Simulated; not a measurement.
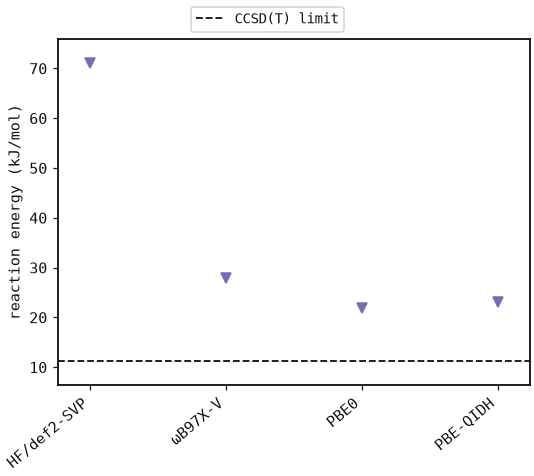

Electronic reaction energy of CH₄O₃ (OC(O)O) + HI (I) → CH₃IO₂ (OC(O)I) + H₂O (O) (SMILES in brackets) at several levels (functionals in def2-TZVPP unless a basis is named), isolated molecules at PBE0-D4 triple-zeta geometries, minima by their frequencies, no zero-point or thermal terms. The line is frozen-core CCSD(T) at the basis limit (MP2 extrapolated from triple and quadruple zeta, plus CCSD(T) less MP2 in a smaller set). PBE-QIDH holds a correlation term that converges slowly with the basis, so part of the distance to the limit is basis error. No dispersion term is added to PBE0 and PBE-QIDH. The distance of HF/def2-SVP to the limit includes basis error. Core potentials past Kr. The limit lies 11.3 kJ/mol from CCSD(T)/def2-TZVPP, so the line itself is uncertain by a part of that.

Which level comes closest to the line (CCSD(T) limit), and which misses most?

Answer. Closest PBE0 (21.8 kJ/mol), against 11.1 kJ/mol; farthest HF/def2-SVP (71.1 kJ/mol).

What do zero-point energy and temperature add?

Answer. Zero-point change 3.1 kJ/mol; at 298.15 K and 1 bar the CCSD(T) limit plus thermal terms gives an enthalpy of reaction of 15.9 and a free energy of 13.5 kJ/mol (harmonic PBE0-D4 modes, ideal gas).

Known limits of this run: outer-core shells are correlated without core-valence functions, which makes the correlated values less sure; spin-orbit coupling is left out, and with I it can shift these values.
